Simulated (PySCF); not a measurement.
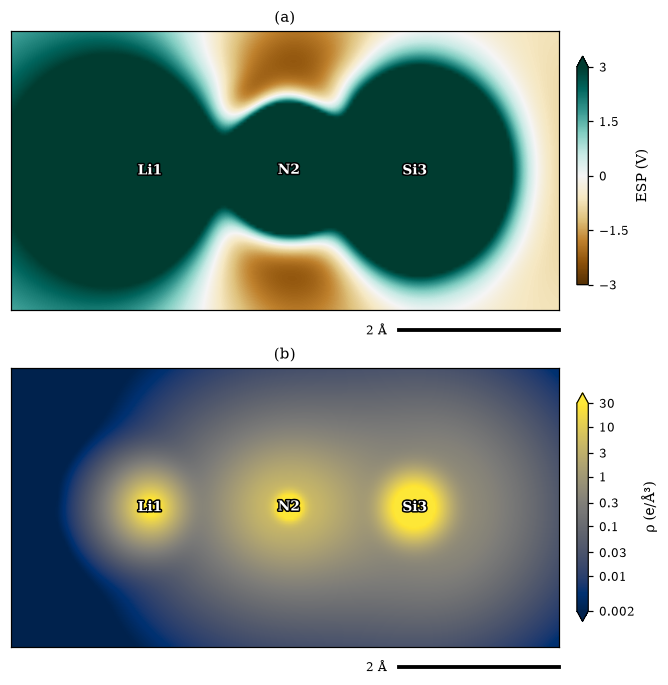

Figure 1: LiNSi (SMILES [Li][N]=[Si]). (a) molecular electrostatic potential; (b) electron density on a plane that holds the molecular axis.

Geometry: B3LYP-D4/def2-TZVP.

The calculation used Gaussian-basis quantum chemistry of an isolated molecule with PySCF, energy and nuclear gradient, functional PBE0 in PySCF 2.14.0.

### Describe what can be read from this map.

Atoms in the plane: Li, N and Si.
Si–N (1.57 Å): the density is about 1.4 e/Å³ at the midpoint.
Li–N (1.74 Å): the density is about 0.7 e/Å³ at the midpoint.
Outside the dense part of the molecule the potential is most negative (−2.3 V) near N2.

The PySCF run behind this (3 atoms in its input) needed 4.5 s of wall time on 2 threads of Arm Neoverse V1. The host was shared, so the time is rough.
